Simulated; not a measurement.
# NaLi3S: from a guess to a relaxed structure

The task: take a trial cell of NaLi3S to zero force and stress.

Computed with an electronic-structure code (DFT PBE, scalar-relativistic, plane waves, PAW, unless a step's input says otherwise).

### Step 1. The starting structure

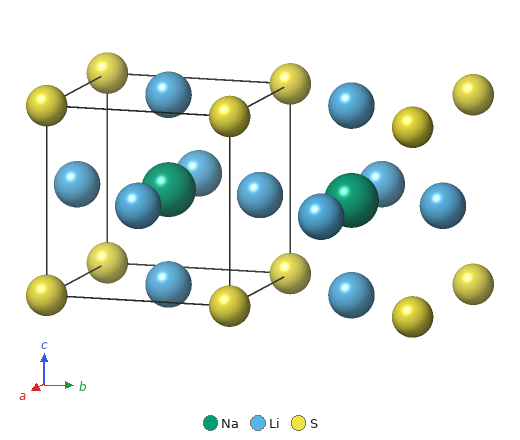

Start, viewed slightly off an axis; sodium teal, lithium blue, sulfur yellow. 1×2×1 cells are drawn. Atoms on the faces are drawn again on the opposite ones.

Structure file:

```
Na Li S
1.0
     4.58374    0.00000    0.00000
     0.00000    4.58374    0.00000
     0.00000    0.00000    4.58374
Na Li S
1 3 1
Direct
  0.50000 0.50000 0.50000
  0.00000 0.50000 0.50000
  0.50000 0.00000 0.50000
  0.50000 0.50000 0.00000
  0.00000 0.00000 0.00000
```

Recipe of the guess: random cell by space group and Wyckoff sites (Pm-3m, No. 221). Its size is a rough estimate.

### Step 2. Probe: one point on a coarse mesh

input.yaml reads:

```yaml
crystal:
  lattice:
    - [4.5837419, 0.0, 0.0]
    - [0.0, 4.5837419, 0.0]
    - [0.0, 0.0, 4.5837419]
  atoms:
    - { symbol: Na, position: [0.5, 0.5, 0.5] }
    - { symbol: Li, position: [0.0, 0.5, 0.5] }
    - { symbol: Li, position: [0.5, 0.0, 0.5] }
    - { symbol: Li, position: [0.5, 0.5, 0.0] }
    - { symbol: S, position: [0.0, 0.0, 0.0] }
basis:
  ecutwfc: 420
kpoints:
  mp_grid: { grid: [4, 4, 4] }
hamiltonian:
  xc: pbe
scf:
  occupations: { method: gaussian, width: 0.1 }
  lower_state_search: "off"
output:
  forces: true
  stress: true
  eigenvalues: true
```

Started as:

```console
> dft run input.yaml --threads 1 --pin off --max-ram 2048MiB --backend cpu --events-out ev --progress --plain --runs-dir out
```

The program printed, cut to the lines that bear on the results:

```text
[...]
SCF converged after 7 iterations
Free energy (F): -3001.185989 eV
[...]
E sigma→0 (E₀):  -3001.185989 eV
Entropy (-TS):   -0.000000 eV (-0.000 meV/atom)
Fermi energy:    3.492384 eV
[...]
--- Forces (eV/Å), atoms counted from 1 ---
  atom   1  Na    -0.00000000    -0.00000000    -0.00000000
  atom   2  Li     0.00000000    -0.00000000     0.00000000
  atom   3  Li     0.00000000    -0.00000000    -0.00000000
  atom   4  Li     0.00000000     0.00000000    -0.00000000
  atom   5  S     -0.00000000     0.00000000     0.00000000
[...]
--- Stress (GPa, compression-positive) ---
        3.090282      -0.000000       0.000000
        0.000000       3.090282       0.000000
       -0.000000       0.000000       3.090282
  P = ⅓ Tr σ = 3.0903 GPa (30.903 kbar)
--- Band table (eV; the first three rows and the last of 10) ---
  k-point 0: bands = ["-50.7122", "-44.4695", "-44.4632", "-44.4632", "-22.6761", "-22.6761", "-22.6761", "-8.6388", "0.9735", "0.9735", "0.9735", "1.1419", "6.0042", "6.0042", "6.0043", "6.6650", "6.6650"]
[...]
```

Wall time 0.72 s (1 thread of Intel Xeon 6975P-C (Granite Rapids), shared host); peak memory 0.34 GiB.

The probe gives pressure 3.1 GPa, largest force 0.00 eV/Å, gap on this mesh 0.63 eV. A guess like this is first relaxed loosely on the coarse mesh.

### Step 3. Rough relaxation on the coarse mesh

input.yaml: that of step 2 with these lines changed.

```diff
@@ -24 +24,6 @@
   eigenvalues: true
+relax:
+  adjacent_minimum: "off"
+  f_tol: 0.04
+  max_steps: 70
+  cell: { stress_tol: 0.4 }
```

Started as:

```console
> dft run input.yaml --threads 1 --pin off --max-ram 2048MiB --backend cpu --events-out ev --progress --plain --runs-dir out
```

The program printed:

```text
Warning: RAYON_NUM_THREADS=1 ignored (pool sized by the plan → 1); use --threads N
Engine: dft, x86_64-unknown-linux-gnu
Pseudopotentials: kind: paw
Pseudopotential: Na, paw, valence charge 9, recommended cutoff 420 eV (normal), Na.paw
Pseudopotential: Li, paw, valence charge 3, recommended cutoff 420 eV (normal), Li.paw
Pseudopotential: S, paw, valence charge 6, recommended cutoff 420 eV (normal), S.paw
Functional definition: PBE
  parameter kappa = 0.804
  parameter beta = 0.06672455060314922
  exchange = pbe_x(kappa = kappa, mu = beta*pi^2/3)
  correlation = pbe_c(beta = beta)
Crystal: 5 atoms, lattice volume = 96.308 Å³
Basis set: ecut = 420 eV, 1863 PW (Γ), exchange–correlation on 64×64×64 points (8 copies of the dense FFT grid, shifted against one another)
Bands: 17, of which v1, the nominal top of the filled ones, is band 12 counted from 1 (11 counted from 0)
Symmetry: 48 space group operations
Space group: Pm-3m (ITA 221), of the structure as read, at distance tolerance 4.6e-5 Å
k-points: 10 of 64
Non-local potential: Na, projectors of the file, l = 0: 3, l = 1: 2, l = 2: 1
Non-local potential: Li, projectors of the file, l = 0: 3, l = 1: 2, l = 2: 1
Non-local potential: S, projectors of the file, l = 0: 2, l = 1: 2, l = 2: 2
PAW form: soft (Blöchl's): semilocal exchange-correlation on the pseudo side does not see the compensation charge
PAW one-centre angular grid: Na, 110 points (default); XC on 64 Gauss nodes
PAW one-centre angular grid: Li, 110 points (default); XC on 64 Gauss nodes
PAW one-centre angular grid: S, 110 points (default); XC on 64 Gauss nodes
Initial density: superposition of atomic densities (neutral atoms: chi_scale 0, normalization atom), corrected by the library's trained network
Initial wavefunctions: pseudopotential atomic-orbital guess
Functional: x = pbe(κ = 0.804, μ = 0.2195149727645171), c = pbe(β = 0.06672455060314922)
SCF iter   1: F=—  HF=-3001.468285 eV  |F-HF|=—  |Δ(HF+E_count)|=         —  Δρ=1.90e-2  dr2=1.10e0  ethr=1.77e-3  ⟨swp⟩=5.7  Hψ=815  notcnv=0
preconditioner: auto → Resta (q_TF=auto, 2.164 Å⁻¹)  ε∞=5.0  [insulator: Δε(μ)=0.461 eV  Ē_g=5.370 eV  σ=0.100 eV  W_gap=1.00  n_scr=18 (ndim 8)  ℏωp=10.7 eV  f_vac=0.000  D(μ)=0.01/eV (n_scr^D=0)  ε∞_Penn≈5.0]
SCF iter   2: F=—  HF=-3001.204461 eV  |F-HF|=—  |Δ(HF+E_count)|=   2.64e-1  Δρ=4.63e-3  dr2=6.19e-2  ethr=1.77e-3  ⟨swp⟩=2.0  Hψ=317  notcnv=0  defer=9
SCF iter   3: F=—  HF=-3001.190212 eV  |F-HF|=—  |Δ(HF+E_count)|=   1.42e-2  Δρ=2.77e-3  dr2=1.53e-2  ethr=2.58e-4  ⟨swp⟩=1.5  Hψ=169  notcnv=0  defer=9
SCF iter   4: F=—  HF=-3001.185815 eV  |F-HF|=—  |Δ(HF+E_count)|=   4.40e-3  Δρ=3.80e-4  dr2=1.92e-4  ethr=6.37e-5  ⟨swp⟩=2.2  Hψ=194  notcnv=0  defer=9
SCF iter   5: F=—  HF=-3001.185839 eV  |F-HF|=—  |Δ(HF+E_count)|=   2.37e-5  Δρ=7.45e-5  dr2=4.38e-6  ethr=8.01e-7  ⟨swp⟩=2.0  Hψ=238  notcnv=0  defer=9
SCF iter   6: F=—  HF=-3001.185989 eV  |F-HF|=—  |Δ(HF+E_count)|=   1.51e-4  Δρ=3.10e-5  dr2=5.96e-7  ethr=1.83e-8  ⟨swp⟩=2.0  Hψ=287  notcnv=0  defer=9
SCF iter   7: F=-3001.185989 eV  HF=-3001.185989 eV  |F-HF|=4.70e-8  |Δ(HF+E_count)|=   5.90e-9  Δρ=8.92e-6  dr2=6.18e-8  ethr=4.17e-10  ⟨swp⟩=8.7  Hψ=900  notcnv=0
SCF 1 converged in 7 iterations: F = -3001.185989 eV  dr2 = 6.18e-8
relax step   1: F+E_penalty+E_count = -3001.18598918 eV  Δ(F+E_penalty+E_count) = +0.000e0 eV  max|allowed force component| = 1.559e-28 eV/Å  Δτ_max = 0.0000 Å  P = +3.090 GPa  Ω = 96.308 Å³  (7 SCF iters, dr2 threshold 1.00e-7 eV, accepted)
Crystal: 5 atoms, lattice volume = 102.071 Å³
Basis set: ecut = 420 eV, 1935 PW (Γ), exchange–correlation on 64×64×64 points (8 copies of the dense FFT grid, shifted against one another)
Initial density: handed on by an earlier stage of this run
Initial wavefunctions: those handed on with the density
iter 1 solved again at ethr=1.56e-4 eV; its pass at ethr=3.10e-3 eV (dr2=3.75e-2 eV) is discarded
SCF iter   1: F=—  HF=-3001.282779 eV  |F-HF|=—  |Δ(HF+E_count)|=         —  Δρ=3.37e-3  dr2=3.78e-2  ethr=1.56e-4  ⟨swp⟩=1.0  Hψ=1011  notcnv=0
preconditioner: auto → Resta (q_TF=auto, 2.143 Å⁻¹)  ε∞=5.6  [insulator: Δε(μ)=0.525 eV  Ē_g=4.860 eV  σ=0.100 eV  W_gap=1.00  n_scr=18 (ndim 8)  ℏωp=10.4 eV  f_vac=0.000  D(μ)=0.00/eV (n_scr^D=0)  ε∞_Penn≈5.6]
SCF iter   2: F=—  HF=-3001.274132 eV  |F-HF|=—  |Δ(HF+E_count)|=   8.65e-3  Δρ=8.51e-4  dr2=2.02e-3  ethr=1.56e-4  ⟨swp⟩=1.9  Hψ=186  notcnv=0
SCF iter   3: F=—  HF=-3001.273594 eV  |F-HF|=—  |Δ(HF+E_count)|=   5.39e-4  Δρ=4.93e-4  dr2=6.22e-4  ethr=8.40e-6  ⟨swp⟩=1.2  Hψ=172  notcnv=0
SCF iter   4: F=—  HF=-3001.273369 eV  |F-HF|=—  |Δ(HF+E_count)|=   2.24e-4  Δρ=9.08e-5  dr2=1.26e-5  ethr=2.59e-6  ⟨swp⟩=2.0  Hψ=198  notcnv=0
SCF iter   5: F=—  HF=-3001.273538 eV  |F-HF|=—  |Δ(HF+E_count)|=   1.68e-4  Δρ=1.83e-5  dr2=2.34e-7  ethr=2.08e-9  ⟨swp⟩=4.1  Hψ=879  notcnv=0
SCF iter   6: F=-3001.273538 eV  HF=-3001.273538 eV  |F-HF|=2.24e-9  |Δ(HF+E_count)|=   1.20e-7  Δρ=6.78e-6  dr2=2.55e-8  ethr=9.73e-10  ⟨swp⟩=2.1  Hψ=590  notcnv=0
SCF 2 converged in 6 iterations: F = -3001.273538 eV  dr2 = 2.55e-8
relax step   2: F+E_penalty+E_count = -3001.27353775 eV  Δ(F+E_penalty+E_count) = -8.755e-2 eV  max|allowed force component| = 4.559e-30 eV/Å  Δτ_max = 0.0000 Å  P = +1.835 GPa  Ω = 102.071 Å³  energy of the carried Pulay correction = -1.102e-4 eV  (6 SCF iters, dr2 threshold 5.00e-7 eV, accepted)
Crystal: 5 atoms, lattice volume = 111.843 Å³
Basis set: ecut = 420 eV, 2109 PW (Γ), exchange–correlation on 64×64×64 points (8 copies of the dense FFT grid, shifted against one another)
iter 1 solved again at ethr=4.33e-4 eV; its pass at ethr=3.10e-3 eV (dr2=1.04e-1 eV) is discarded
SCF iter   1: F=—  HF=-3001.359742 eV  |F-HF|=—  |Δ(HF+E_count)|=         —  Δρ=5.25e-3  dr2=1.05e-1  ethr=4.33e-4  ⟨swp⟩=1.0  Hψ=1049  notcnv=0
preconditioner: auto → Resta (q_TF=auto, 2.111 Å⁻¹)  ε∞=5.7  [insulator: Δε(μ)=0.392 eV  Ē_g=4.597 eV  σ=0.100 eV  W_gap=0.99  n_scr=18 (ndim 8)  ℏωp=9.9 eV  f_vac=0.000  D(μ)=0.02/eV (n_scr^D=0)  ε∞_Penn≈5.7]
SCF iter   2: F=—  HF=-3001.336673 eV  |F-HF|=—  |Δ(HF+E_count)|=   2.31e-2  Δρ=1.32e-3  dr2=4.70e-3  ethr=4.33e-4  ⟨swp⟩=2.1  Hψ=204  notcnv=0
SCF iter   3: F=—  HF=-3001.335430 eV  |F-HF|=—  |Δ(HF+E_count)|=   1.24e-3  Δρ=7.76e-4  dr2=1.80e-3  ethr=1.96e-5  ⟨swp⟩=1.0  Hψ=202  notcnv=0
SCF iter   4: F=—  HF=-3001.334768 eV  |F-HF|=—  |Δ(HF+E_count)|=   6.62e-4  Δρ=1.50e-4  dr2=3.71e-5  ethr=7.50e-6  ⟨swp⟩=2.0  Hψ=199  notcnv=0
SCF iter   5: F=—  HF=-3001.334946 eV  |F-HF|=—  |Δ(HF+E_count)|=   1.77e-4  Δρ=2.61e-5  dr2=9.70e-7  ethr=1.55e-7  ⟨swp⟩=2.0  Hψ=216  notcnv=0
SCF iter   6: F=-3001.334946 eV  HF=-3001.334946 eV  |F-HF|=3.20e-8  |Δ(HF+E_count)|=   5.28e-7  Δρ=8.53e-6  dr2=5.84e-8  ethr=2.08e-9  ⟨swp⟩=6.6  Hψ=877  notcnv=0
SCF 3 converged in 6 iterations: F = -3001.334946 eV  dr2 = 5.84e-8
relax step   3: F+E_penalty+E_count = -3001.33494616 eV  Δ(F+E_penalty+E_count) = -6.141e-2 eV  max|allowed force component| = 8.714e-29 eV/Å  Δτ_max = 0.0000 Å  P = +0.286 GPa  Ω = 111.843 Å³  energy of the carried Pulay correction = -2.832e-4 eV  (6 SCF iters, dr2 threshold 5.00e-7 eV, accepted)
Basis set: ecut = 420 eV, 2109 PW (Γ), exchange–correlation on 72×72×72 points (8 copies of the dense FFT grid, shifted against one another)
Initial wavefunctions: pseudopotential atomic-orbital guess (no wavefunctions were taken with the density)
iter 1 solved again at ethr=3.22e-7 eV; its pass at ethr=3.10e-3 eV (dr2=7.72e-5 eV) is discarded
SCF iter   1: F=—  HF=-3001.331849 eV  |F-HF|=—  |Δ(HF+E_count)|=         —  Δρ=4.61e-4  dr2=1.21e-5  ethr=3.22e-7  ⟨swp⟩=2.8  Hψ=1197  notcnv=0
preconditioner: auto → Resta (q_TF=auto, 2.111 Å⁻¹)  ε∞=5.9  [insulator: Δε(μ)=0.458 eV  Ē_g=4.490 eV  σ=0.100 eV  W_gap=1.00  n_scr=18 (ndim 8)  ℏωp=9.9 eV  f_vac=0.000  D(μ)=0.01/eV (n_scr^D=0)  ε∞_Penn≈5.9]
SCF iter   2: F=—  HF=-3001.334586 eV  |F-HF|=—  |Δ(HF+E_count)|=   2.74e-3  Δρ=2.33e-4  dr2=3.40e-6  ethr=5.06e-8  ⟨swp⟩=2.0  Hψ=280  notcnv=0
SCF iter   3: F=—  HF=-3001.335226 eV  |F-HF|=—  |Δ(HF+E_count)|=   6.40e-4  Δρ=1.19e-4  dr2=7.48e-7  ethr=1.42e-8  ⟨swp⟩=2.0  Hψ=280  notcnv=0
SCF iter   4: F=—  HF=-3001.335448 eV  |F-HF|=—  |Δ(HF+E_count)|=   2.23e-4  Δρ=5.45e-6  dr2=1.96e-8  ethr=3.12e-9  ⟨swp⟩=2.0  Hψ=281  notcnv=0
SCF iter   5: F=—  HF=-3001.335449 eV  |F-HF|=—  |Δ(HF+E_count)|=   2.46e-7  Δρ=1.87e-6  dr2=6.93e-9  ethr=1.33e-11  ⟨swp⟩=4.2  Hψ=517  notcnv=0
SCF iter   6: F=-3001.335449 eV  HF=-3001.335449 eV  |F-HF|=7.56e-10  |Δ(HF+E_count)|=  2.62e-10  Δρ=7.66e-7  dr2=1.59e-9  ethr=1.33e-11  ⟨swp⟩=4.0  Hψ=481  notcnv=0
SCF 4 converged in 6 iterations: F = -3001.335449 eV  dr2 = 1.59e-9
relax step   4: F+E_penalty+E_count = -3001.33544852 eV  Δ(F+E_penalty+E_count) = -5.024e-4 eV  max|allowed force component| = 6.148e-29 eV/Å  Δτ_max = 0.0000 Å  P = +0.296 GPa  Ω = 111.843 Å³  stress off target by 2.96e-1 GPa  SCF on the basis re-selected at this cell (its energy is not comparable with the rows above)  (6 SCF iters)
basis re-selected at this cell: Δ(F+E_penalty+E_count) = -5.024e-4 eV, ΔP = +0.011 GPa vs the last step (what re-selecting the basis moved, of the pressure what is left beyond the Pulay correction that the steps carried, after the strain that the cell walked since its last selection, with what the two solves' SCF thresholds leave and, on support functions, any second-order correction that the steps lacked; it is no measure of the basis error at this ecutwfc). The dense FFT grid was sized anew with the basis: this SCF ran on 36×36×36 points, the steps before it on 32×32×32, so part of this shift can come from that change (see relax.cell in the input reference). This SCF's stress stands 2.96e-1 GPa from its target on what of the cell is left free (relax.cell.stress_tol is 4.00e-1 GPa) and its largest allowed force component is 6.15e-29 eV/Å (relax.f_tol is 4.00e-2 eV/Å): within both
SCF converged after 6 iterations
Free energy (F): -3001.335449 eV
Harris-Foulkes:  -3001.335449 eV  (|F-HF|=7.56e-10)
Internal energy: -3001.335422 eV  (E = F + TS)
E sigma→0 (E₀):  -3001.335435 eV
Entropy (-TS):   -0.000026 eV (-0.005 meV/atom)
Fermi energy:    2.371493 eV
--- Per-component energies (eV) ---
  E_band       = -531.274850
  E_kinetic    = 287.055620
  E_local      = -2069.842160  (includes V_loc(G=0)·N_el)
  E_nonlocal   = 44.965555
  E_hartree    = 731.984743
  E_xc         = -164.896778
  E_vxc        = -174.554765  (∫ρ·V_xc dr)
  E_paw        = -926.387944  (= ΣΔE_a)
  E_vpaw       = -82.869237  (= ΣTr[D̂ρ^β])
  E_aug_tail   = 0.000166  (compensation charges beyond the density's cutoff)
  E_ewald      = -904.214624
  E_smearing   = -0.000026  (= −TS)
  E_closure    = 0.000000  (closes the sum)
  Σ components = -3001.335449   (vs F -3001.335449, Δ=0.00e0)
--- Forces (eV/Å), atoms counted from 1 ---
  atom   1  Na    -0.00000000     0.00000000     0.00000000
  atom   2  Li     0.00000000     0.00000000    -0.00000000
  atom   3  Li    -0.00000000    -0.00000000     0.00000000
  atom   4  Li     0.00000000    -0.00000000     0.00000000
  atom   5  S      0.00000000     0.00000000     0.00000000
  max |Σ_I F_I| component: 7.13e-29 eV/Å
--- Stress (GPa, compression-positive) ---
        0.296161      -0.000000      -0.000000
       -0.000000       0.296161       0.000000
       -0.000000       0.000000       0.296161
  P = ⅓ Tr σ = 0.2962 GPa (2.962 kbar)
--- Band table (eV; the first three rows and the last of 10) ---
  k-point 0: bands = ["-51.4018", "-45.5063", "-45.5027", "-45.5027", "-23.3590", "-23.3590", "-23.3590", "-9.1698", "0.1213", "0.4016", "0.4016", "0.4016", "4.7396", "4.7396", "4.7396", "5.6285", "5.6285"]
  k-point 1: bands = ["-51.4017", "-45.5059", "-45.5034", "-45.5027", "-23.3589", "-23.3589", "-23.3573", "-9.1419", "-0.6894", "0.5351", "0.5351", "1.2527", "3.7467", "4.4966", "4.4966", "5.7395", "6.7765"]
  k-point 2: bands = ["-51.4016", "-45.5051", "-45.5045", "-45.5027", "-23.3589", "-23.3589", "-23.3555", "-9.1134", "-1.0961", "0.6893", "0.6893", "2.1412", "2.6018", "4.1769", "4.1769", "5.8824", "7.3111"]
  k-point 9: bands = ["-51.4011", "-45.5045", "-45.5045", "-45.5045", "-23.3553", "-23.3553", "-23.3553", "-9.0062", "-0.2171", "-0.2171", "-0.2171", "1.4448", "3.4963", "3.4963", "3.4963", "6.1426", "6.1426"]
--- Relaxed structure (3 steps of the walk, 3 accepted, 1 SCFs on fresh bases) ---
  F+E_penalty+E_count = -3001.33544852 eV   max|allowed force component| = 6.148e-29 eV/Å   (the final SCF, on the basis selected at the relaxed cell)
  cell:  # Å, volume = 111.8432 Å³
    - [4.818033926217045, -1.2197556314452493e-33, -1.4123486258839727e-33]
    - [-1.2197556314452493e-33, 4.818033926217045, 0.0]
    - [-1.4123486258839727e-33, 0.0, 4.818033926217045]
  atoms:
    - { symbol: Na, position: [0.49999999999999994, 0.49999999999999994, 0.49999999999999994] }
    - { symbol: Li, position: [-1.0027948564473481e-33, 0.49999999999999994, 0.49999999999999994] }
    - { symbol: Li, position: [0.49999999999999994, 1.1204411803884189e-34, 0.49999999999999994] }
    - { symbol: Li, position: [0.49999999999999994, 0.49999999999999994, -6.722647082325923e-35] }
    - { symbol: S, position: [1.9103522125665473e-33, -6.722647082327743e-34, 4.481764721590527e-35] }
```

It took 3.1 s on 1 thread of Intel Xeon 6975P-C (Granite Rapids), shared host; peak memory 0.37 GiB.

Step by step:

| step | E - E(step 1) (eV/cell) | largest force component (eV/Å) | pressure (GPa) | volume (Å³) |
| --- | --- | --- | --- | --- |
| 1 | 0.0000 | 0.0000 | 3.09 | 96.31 |
| 2 | -0.0875 | 0.0000 | 1.84 | 102.07 |
| 3 | -0.1490 | 0.0000 | 0.29 | 111.84 |
| 4 | -0.1495 | 0.0000 | 0.30 | 111.84 |

Step 1 is the start. Step 4 repeats the geometry before it on a plane-wave basis chosen anew for that cell, so its energy need not be comparable with the rows above.

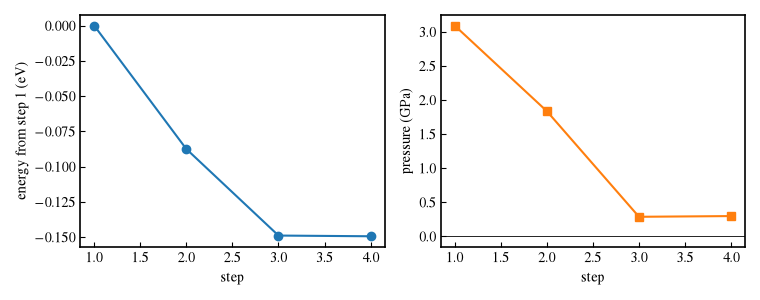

Energy and pressure along the relaxation.

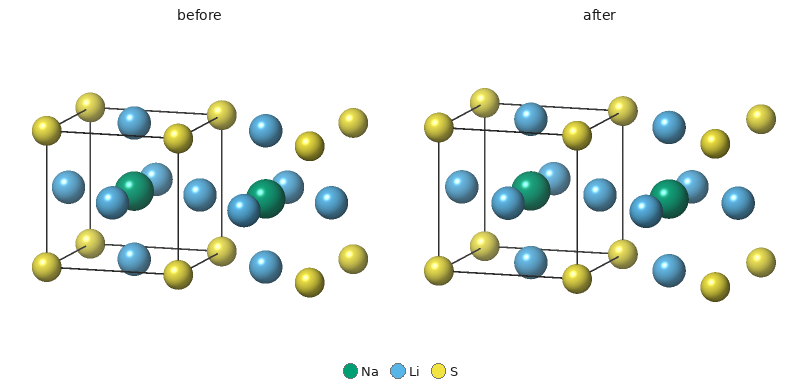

Before and after, at one scale.

|  | before | after | change |
| --- | --- | --- | --- |
| a (Å) | 4.584 | 4.818 | +5.1 % |
| b (Å) | 4.584 | 4.818 | +5.1 % |
| c (Å) | 4.584 | 4.818 | +5.1 % |
| volume (Å³/atom) | 19.26 | 22.37 | +16.1 % |
| shortest distance (Å) | 2.292 | 2.409 | +5.1 % |
| space group (0.01 Å) | Pm-3m | Pm-3m | same |

The run keeps the 48 symmetry operations of the start, so it could not have lowered the symmetry.

(Continued in part 2 of 2.)
